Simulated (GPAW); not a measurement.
# N₂ in line between two Ta chains: one junction, four ways to compute it

The conductance of N₂ in line between two Ta chains at zero bias, for electrons of each energy, on one geometry (GPAW), by PBE and DZP basis; PBE and SZP basis; PBE and SZ basis; RPBE and DZP basis. SZ, SZP and DZP are atomic-orbital bases of growing size. The atoms stand where they were built, without relaxation. Spin–orbit coupling is left out. Both spins are treated alike.

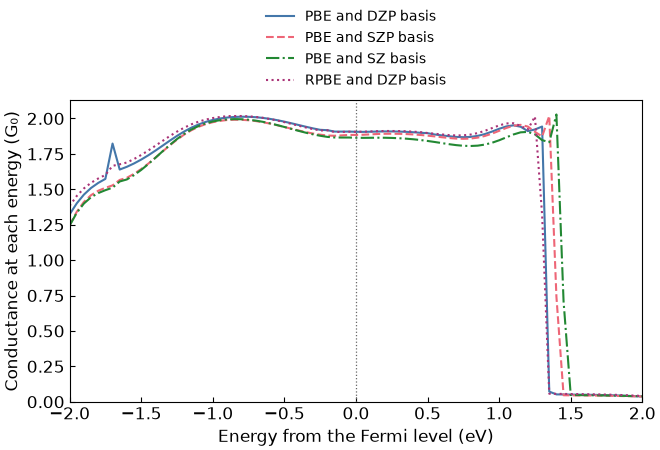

| run | conductance at the Fermi level (G₀ = 2e²/h) |
| --- | --- |
| PBE and DZP basis | 1.91 |
| PBE and SZP basis | 1.88 |
| PBE and SZ basis | 1.86 |
| RPBE and DZP basis | 1.91 |

At the Fermi level the conductances lie within 3 % of each other. The largest difference from the first one anywhere in the window is 2.0 G₀.

Wall times in the study that this comes from, which may hold more runs than are used here (GPAW, transmission, Ta7N, 16 atoms, k-mesh 1×1×2, transverse mesh 1×1), all on 1 thread of Arm Neoverse V1, shared host:

| level | basis | wall time |
| --- | --- | --- |
| PBE, LCAO | dzp | 4.4 min |
| PBE, LCAO | szp(dzp) | 2.8 min |
| PBE, LCAO | sz(dzp) | 2.2 min |
| RPBE, LCAO | dzp | 5 min |
